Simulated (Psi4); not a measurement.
BSiH5F (charge −1): energy and gradient calculation (part 1 of 2)

The run: energy and gradient calculation of BSiH5F, charge −1, multiplicity 3, SMILES F[BH2-][SiH3]. Method and program: revPBE/6-311+G**, UKS (Psi4 1.11).

The geometry is that of the parent species in another charge or spin state. The geometry comes from this level: GFN2-xTB.

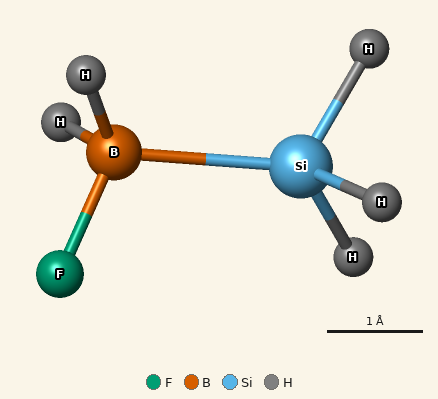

The input geometry (ball-and-stick view, seen at a tilt). Bond lengths as drawn: B–F 1.46 Å, B–H 1.23 Å, B–Si 1.98 Å and H–Si 1.49 to 1.50 Å.

Input (job.dat):
```
memory 1600 MB

molecule {
  -1 3
  F
  B 1 1.459809
  Si 2 1.984828 1 110.71352
  H 2 1.227298 1 106.81128 3 -121.83092
  H 2 1.22774 4 108.80745 1 114.97928
  H 3 1.492867 2 119.66947 4 57.88755
  H 3 1.496436 6 99.00335 2 127.87456
  H 3 1.4926 6 98.6975 7 100.73046
  symmetry c1
  no_reorient
  no_com
}

set {
  basis 6-311+G**
  reference uks
  puream true
  e_convergence 1e-09
  d_convergence 1e-08
  scf_type pk
  dft_radial_points 99
  dft_spherical_points 590
  maxiter 200
}

E, wfn = gradient("revpbe", return_wfn=True)
oeprop(wfn, "MAYER_INDICES", "WIBERG_LOWDIN_INDICES", "MULLIKEN_CHARGES")
print_variables()
```

Launch command:
```bash
psi4 -n 1 job.dat job.out
```

Log:
```
Psi4 1.11 release

gradient() will perform analytic gradient computation.

   => Loading Basis Set <=

    Name: 6-311+G**
    Role: ORBITAL
    Keyword: BASIS

         ---------------------------------------------------------
                                   SCF
                              UKS Reference
                        1 Threads,   1525 MiB Core
         ---------------------------------------------------------

  ==> Geometry <==

    Molecular point group: c1
    Full point group: C1

    Geometry (in Angstrom), charge = -1, multiplicity = 3:

       Center              X                  Y                   Z               Mass
    ------------   -----------------  -----------------  -----------------  -----------------
         F           -0.000018963880     0.925099402014    -1.389604946630    18.998403162730
         B           -0.000018963880     0.925099402014     0.070204053370    11.009305360000
         SI          -0.000018963880    -0.931430498732     0.772228922742    27.976926534650
         H           -0.998178131218     1.544730297863     0.425163502282     1.007825032230
         H            0.998107897977     1.545445197346     0.425533997864     1.007825032230
         H           -1.134742732026    -1.844917987012     0.445740854893     1.007825032230
         H            0.005633551919    -1.087654712927     2.260477136603     1.007825032230
         H            1.130270489287    -1.845942061128     0.434635803286     1.007825032230

  Running in c1 symmetry.

  Rotational constants: A =      0.88658  B =      0.15008  C =      0.13801 [cm^-1]
  Rotational constants: A =  26578.92175  B =   4499.34269  C =   4137.35462 [MHz]
  Nuclear repulsion =   95.827085833406485

  Charge       = -1
  Multiplicity = 3
  Electrons    = 34
  Nalpha       = 18
  Nbeta        = 16

  ==> Algorithm <==

  SCF Algorithm Type is PK.
  DIIS enabled.
  MOM disabled.
  Fractional occupation disabled.
  Guess Type is SAD.
  Energy threshold   = 1.00e-09
  Density threshold  = 1.00e-08
  Integral threshold = 1.00e-12

  ==> Primary Basis <==

  Basis Set: 6-311+G**
    Blend: 6-311+G**
    Number of shells: 54
    Number of basis functions: 104
    Number of Cartesian functions: 107
    Spherical Harmonics?: true
    Max angular momentum: 2

  ==> DFT Potential <==

   => LibXC <=

    Version 7.1.2

   => Composite Functional: REVPBE <=

    revPBE GGA Exchange-Correlation Functional

    Deriv               =              1
    GGA                 =           TRUE
    Meta                =          FALSE

    Exchange Hybrid     =          FALSE
    MP2 Hybrid          =          FALSE

   => Exchange Functionals <=

    1.0000   XC_GGA_X_PBE_R

   => Correlation Functionals <=

    1.0000     XC_GGA_C_PBE

   => LibXC Density Thresholds  <==

    XC_GGA_C_PBE:  1.00E-12
    XC_GGA_X_PBE_R:  1.00E-15

   => Molecular Quadrature <=

    Radial Scheme          =       TREUTLER
    Pruning Scheme         =           NONE
    Nuclear Scheme         =       TREUTLER

    Blocking Scheme        =         OCTREE
    BS radius alpha        =              1
    Pruning alpha          =              1
    Radial Points          =             99
    Spherical Points       =            590
    Total Points           =         449087
    Total Blocks           =           3246
    Max Points             =            256
    Max Functions          =            103
    Weights Tolerance      =       1.00E-15

  ==> Integral Setup <==

  Using in-core PK algorithm.
   Calculation information:
      Number of atoms:                   8
      Number of AO shells:              54
      Number of primitives:             93
      Number of atomic orbitals:       107
      Number of basis functions:       104

      Integral cutoff                 1.00e-12
      Number of threads:                 1

  Performing in-core PK
  Using 29817060 doubles for integral storage.
  We computed 990158 shell quartets total.
  Whereas there are 1103355 unique shell quartets.

  ==> DiskJK: Disk-Based J/K Matrices <==

    J tasked:                  Yes
    K tasked:                   No
    wK tasked:                  No
    Memory [MiB]:              892
    Schwarz Cutoff:          1E-12

  Cached 20.0% of DFT collocation blocks in 0.207 [GiB].

  Minimum eigenvalue in the overlap matrix is 4.9447147006E-04.
  Reciprocal condition number of the overlap matrix is 6.6489251234E-05.
    Using symmetric orthogonalization.

  ==> Pre-Iterations <==

  SCF Guess: Superposition of Atomic Densities via on-the-fly atomic UHF (no occupation information).

   -------------------------
    Irrep   Nso     Nmo
   -------------------------
     A        104     104
   -------------------------
    Total     104     104
   -------------------------

  ==> Iterations <==

                        Total Energy        Delta E     RMS |[F,P]|

   @UKS iter SAD:  -416.51863134066787   -4.16519e+02   0.00000e+00
   @UKS iter   1:  -416.65603272718135   -1.37401e-01   7.00574e-03 ADIIS/DIIS
   @UKS iter   2:  -416.10536550111419    5.50667e-01   9.97337e-03 ADIIS/DIIS
   @UKS iter   3:  -417.00845448054594   -9.03089e-01   1.67313e-03 ADIIS/DIIS
   @UKS iter   4:  -417.00616171283326    2.29277e-03   1.84237e-03 ADIIS/DIIS
   @UKS iter   5:  -417.02080077690584   -1.46391e-02   6.38681e-04 ADIIS/DIIS
   @UKS iter   6:  -417.02349901352744   -2.69824e-03   7.14813e-04 ADIIS/DIIS
   @UKS iter   7:  -417.03281817419639   -9.31916e-03   1.44107e-04 ADIIS/DIIS
   @UKS iter   8:  -417.02955372297828    3.26445e-03   3.73978e-04 ADIIS/DIIS
   @UKS iter   9:  -417.03363115070795   -4.07743e-03   6.56035e-05 DIIS
   @UKS iter  10:  -417.03331027524035    3.20875e-04   1.09969e-04 ADIIS/DIIS
   @UKS iter  11:  -417.03360990303565   -2.99628e-04   5.29614e-05 DIIS
   @UKS iter  12:  -417.03362892558812   -1.90226e-05   4.20680e-05 DIIS
   @UKS iter  13:  -417.03366678587236   -3.78603e-05   2.35561e-05 DIIS
   @UKS iter  14:  -417.03367829316005   -1.15073e-05   1.14658e-05 DIIS
   @UKS iter  15:  -417.03368270565039   -4.41249e-06   9.21935e-07 DIIS
   @UKS iter  16:  -417.03368272506924   -1.94188e-08   1.44498e-07 DIIS
   @UKS iter  17:  -417.03368272460455    4.64695e-10   1.73398e-07 DIIS
   @UKS iter  18:  -417.03368272531247   -7.07928e-10   5.03028e-08 DIIS
   @UKS iter  19:  -417.03368272538643   -7.39533e-11   1.54975e-08 DIIS
   @UKS iter  20:  -417.03368272539581   -9.37916e-12   3.56341e-09 DIIS
  Energy and wave function converged.

  ==> Post-Iterations <==

   Electrons on quadrature grid:
      Nalpha   =   18.0000238430 ; deviation = 2.384e-05
      Nbeta    =   15.9999998387 ; deviation = -1.613e-07
      Ntotal   =   34.0000236817 ; deviation = 2.368e-05

   @Spin Contamination Metric:   1.966080022E-03
   @S^2 Expected:                2.000000000E+00
   @S^2 Observed:                2.001966080E+00
   @S   Expected:                1.000000000E+00
   @S   Observed:                1.000000000E+00

    Orbital Energies [Eh]
    ---------------------

    Alpha Occupied:

       1A    -65.294567     2A    -24.134966     3A     -6.413774
       4A     -4.942732     5A     -3.350620     6A     -3.346351
       7A     -3.346089     8A     -0.951071     9A     -0.408915
      10A     -0.339886    11A     -0.272164    12A     -0.256793
      13A     -0.252599    14A     -0.180827    15A     -0.179144
      16A     -0.147095    17A     -0.140726    18A      0.081870

    Alpha Virtual:

      19A      0.087318    20A      0.105105    21A      0.120414
      22A      0.122817    23A      0.128906    24A      0.131941
      25A      0.138158    26A      0.143598    27A      0.177195
      28A      0.195490    29A      0.217236    30A      0.230137
      31A      0.277037    32A      0.279856    33A      0.357120
      34A      0.362840    35A      0.366256    36A      0.372728
      37A      0.384215    38A      0.397363    39A      0.419710
      40A      0.441296    41A      0.449992    42A      0.462145
      43A      0.481561    44A      0.517663    45A      0.572800
      46A      0.581122    47A      0.603401    48A      0.632932
      49A      0.665415    50A      0.699643    51A      0.738151
      52A      0.839670    53A      0.846716    54A      0.899969
      55A      1.001740    56A      1.036361    57A      1.196442
      58A      1.235970    59A      1.253214    60A      1.266409
      61A      1.333531    62A      1.358680    63A      1.363725
      64A      1.403378    65A      1.441780    66A      1.447488
      67A      1.467302    68A      1.518576    69A      1.563394
      70A      1.666302    71A      1.666580    72A      1.715211
      73A      1.754433    74A      1.829051    75A      1.925557
      76A      1.964988    77A      1.989422    78A      2.007434
      79A      2.134410    80A      2.160744    81A      2.166270
      82A      2.351347    83A      2.542758    84A      2.583012
      85A      2.632706    86A      2.640516    87A      2.677514
      88A      2.786601    89A      2.857554    90A      3.813409
      91A      3.832876    92A      3.970253    93A      4.041022
      94A      4.453186    95A      5.627922    96A      6.301028
      97A      6.304620    98A      6.391398    99A     11.338466
     100A     11.341064   101A     11.384237   102A     14.438916
     103A     66.434391   104A    140.503401

    Beta Occupied:

       1A    -65.292709     2A    -24.129378     3A     -6.410224
       4A     -4.940724     5A     -3.345884     6A     -3.344948
       7A     -3.344347     8A     -0.939142     9A     -0.386245
      10A     -0.330963    11A     -0.253877    12A     -0.250374
      13A     -0.231400    14A     -0.174231    15A     -0.172153
      16A     -0.131298

    Beta Virtual:

      17A     -0.107175    18A      0.103348    19A      0.109187
      20A      0.117946    21A      0.128436    22A      0.139096
      23A      0.143138    24A      0.145888    25A      0.154158
      26A      0.158021    27A      0.190188    28A      0.222399
      29A      0.227639    30A      0.237608    31A      0.286500
      32A      0.290174    33A      0.361576    34A      0.371620
      35A      0.372444    36A      0.388055    37A      0.388911
      38A      0.402092    39A      0.429460    40A      0.455597
      41A      0.460049    42A      0.472477    43A      0.485676
      44A      0.526254    45A      0.580508    46A      0.588946
      47A      0.615346    48A      0.646959    49A      0.680061
      50A      0.712145    51A      0.749252    52A      0.858638
      53A      0.867223    54A      0.913007    55A      1.012002
      56A      1.053864    57A      1.210710    58A      1.246828
      59A      1.261522    60A      1.276961    61A      1.354999
      62A      1.364608    63A      1.381103    64A      1.407114
      65A      1.452135    66A      1.460563    67A      1.477515
      68A      1.528434    69A      1.576414    70A      1.674226
      71A      1.675099    72A      1.728214    73A      1.767052
      74A      1.843706    75A      1.943640    76A      1.972077
      77A      2.000382    78A      2.013069    79A      2.148336
      80A      2.170485    81A      2.176645    82A      2.366471
      83A      2.561769    84A      2.595516    85A      2.645244
      86A      2.648310    87A      2.688784    88A      2.798349
      89A      2.869496    90A      3.832213    91A      3.850427
      92A      3.988929    93A      4.045015    94A      4.462522
      95A      5.634694    96A      6.306754    97A      6.332408
      98A      6.397497    99A     11.341701   100A     11.343428
     101A     11.393571   102A     14.443832   103A     66.441051
     104A    140.505784

    Final Occupation by Irrep:
              A
    DOCC [    16 ]
    SOCC [     2 ]
    NA   [    18 ]
    NB   [    16 ]

  @UKS Final Energy:  -417.03368272539581

   => Energetics <=

    Nuclear Repulsion Energy =             95.8270858334064854
    One-Electron Energy =                -771.4751055788709664
    Two-Electron Energy =                 295.8729729078044102
    DFT Exchange-Correlation Energy =     -37.2586358877357213
    Empirical Dispersion Energy =           0.0000000000000000
    VV10 Nonlocal Energy =                  0.0000000000000000
    Total Energy =                       -417.0336827253958063

  UHF NO Occupations:
  HONO-2 :   16  A 1.9994893
  HONO-1 :   17  A 1.0000000
  HONO-0 :   18  A 1.0000000
  LUNO+0 :   19  A 0.0005107
  LUNO+1 :   20  A 0.0001563
  LUNO+2 :   21  A 0.0001168
  LUNO+3 :   22  A 0.0000753

Computation Completed

Properties will be evaluated at   0.000000,   0.000000,   0.000000 [a0]

Properties computed using the SCF density matrix

 Multipole Moments:

 ------------------------------------------------------------------------------------
     Multipole            Electronic (a.u.)      Nuclear  (a.u.)        Total (a.u.)
 ------------------------------------------------------------------------------------

 L = 1.  Multiply by 2.5417464519 to convert [e a0] to [Debye]
 Dipole X            :         -0.0015034            0.0010584           -0.0004450
 Dipole Y            :          4.4826857           -3.3579954            1.1246903
 Dipole Z            :         -5.6445803            5.0027324           -0.6418480
 Magnitude           :                                                    1.2949507

 ------------------------------------------------------------------------------------

	total time  =         42 seconds =       0.70 minutes

         ------------------------------------------------------------
                                   SCF GRAD
         ------------------------------------------------------------

  ==> Geometry <==

    Molecular point group: c1
    Full point group: C1

    Geometry (in Angstrom), charge = -1, multiplicity = 3:

       Center              X                  Y                   Z               Mass
    ------------   -----------------  -----------------  -----------------  -----------------
         F           -0.000018963880     0.925099402014    -1.389604946630    18.998403162730
         B           -0.000018963880     0.925099402014     0.070204053370    11.009305360000
         SI          -0.000018963880    -0.931430498732     0.772228922742    27.976926534650
         H           -0.998178131218     1.544730297863     0.425163502282     1.007825032230
         H            0.998107897977     1.545445197346     0.425533997864     1.007825032230
         H           -1.134742732026    -1.844917987012     0.445740854893     1.007825032230
         H            0.005633551919    -1.087654712927     2.260477136603     1.007825032230
         H            1.130270489287    -1.845942061128     0.434635803286     1.007825032230

  Nuclear repulsion =   95.827085833406485

  ==> Basis Set <==

  Basis Set: 6-311+G**
    Blend: 6-311+G**
    Number of shells: 54
    Number of basis functions: 104
    Number of Cartesian functions: 107
    Spherical Harmonics?: true
    Max angular momentum: 2

  ==> DirectJKGrad: Integral-Direct SCF Gradients <==
```

Timing: the Psi4 run behind this (8 atoms in its input) needed 50 s (wall time) on one thread of Intel Xeon Platinum 8488C (Sapphire Rapids). The host was shared with other jobs.
